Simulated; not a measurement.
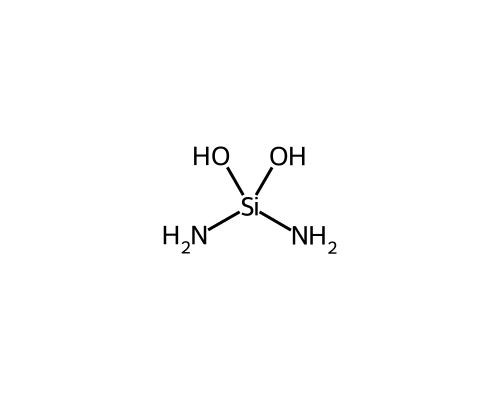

2D structure.

**Write the SMILES.**

N[Si](N)(O)O

**Give the formula, hydrogens included.**

H6N2O2Si.

More results for the same structure follow; atom numbers are the same in all pictures, views and colours differ. The geometry was computed by an optimisation with PBE0-D4/def2-TZVP.

**Shape**

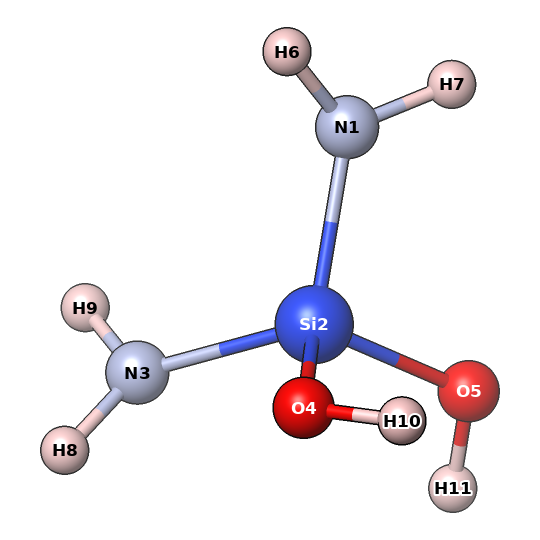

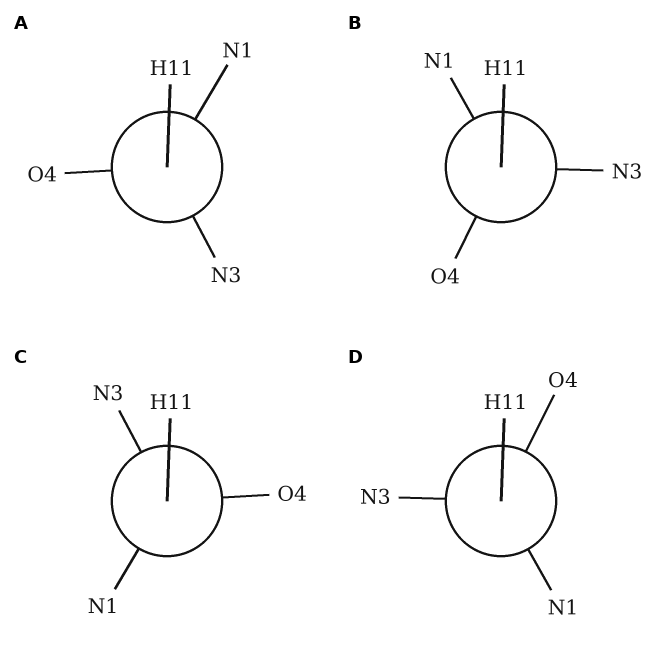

Depth is shown by fading: the farther an atom, the more it takes the colour of the background. Bonds that would overlap in a projection are set slightly apart.

**Which Newman projection shows the view along O5–Si2, with O5 in front?**

C. The torsion angle H11–O5–Si2–O4 is 84°, about perpendicular.

**Vibrations**

Harmonic vibrations computed with RKS PBE0-D4/def2-TZVP at a stationary point of the same level.

**How many vibrational modes are there, and where do they lie?**

27 modes: 106, 132, 231, 266, 280, 304, 326, 332, 363, 376, 421, 761, 782, 798, 841, 853, 932, 951, 986, 1571, 1574, 3632, 3643, 3732, 3746, 3929, 3936 cm⁻¹.

**Charges**

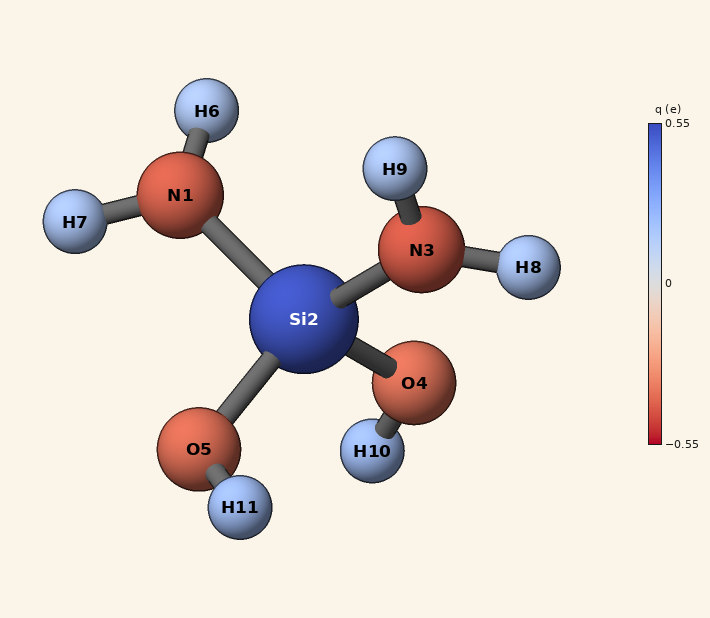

Atoms are coloured by their Mulliken charges. Method: RKS PBE-D4/def2-TZVPP.

**Which atom carries the highest charge (most positive or least negative)?**

Si2 (0.51 e).

**And the lowest?**

N3 (−0.41 e).

Give the Mulliken charges atom by atom.

```json
{"atom": "N1", "value (e)": "−0.39"}
{"atom": "Si2", "value (e)": "0.51"}
{"atom": "N3", "value (e)": "−0.41"}
{"atom": "O4", "value (e)": "−0.36"}
{"atom": "O5", "value (e)": "−0.37"}
{"atom": "H6", "value (e)": "0.15"}
{"atom": "H7", "value (e)": "0.16"}
{"atom": "H8", "value (e)": "0.16"}
{"atom": "H9", "value (e)": "0.16"}
{"atom": "H10", "value (e)": "0.19"}
{"atom": "H11", "value (e)": "0.19"}
```

**Levels of theory compared**

Program: an electronic-structure code.

Compare HOMO–LUMO gap (eV), dipole (D) at these levels: B3LYP-D4/def2-TZVPP; PBE-D4/def2-TZVPP; r2SCAN-D4/def2-TZVPP; ωB97M-V/def2-TZVPP.

```csv
level,HOMO–LUMO gap (eV),dipole (D)
B3LYP-D4/def2-TZVPP,7.26,0.29
PBE-D4/def2-TZVPP,5.54,0.31
r2SCAN-D4/def2-TZVPP,6.58,0.29
ωB97M-V/def2-TZVPP,11.70,0.28
```

Mulliken values depend strongly on the basis set and can even reverse the polarity of a bond.

Wall times with 11 atoms in the input: PBE-D4/def2-TZVPP single point, 2 s; r2SCAN-D4/def2-TZVPP single point, 3.5 s; B3LYP-D4/def2-TZVPP single point, 3.6 s; wB97M-V/def2-TZVPP single point, 8 s; PBE0-D4/def2-TZVP relaxation, 32 s; PBE0-D4/def2-TZVP vibrational analysis, 2.1 min. They ran on 4 threads (processor not recorded). This isn't a like-for-like benchmark. The program was a development build.
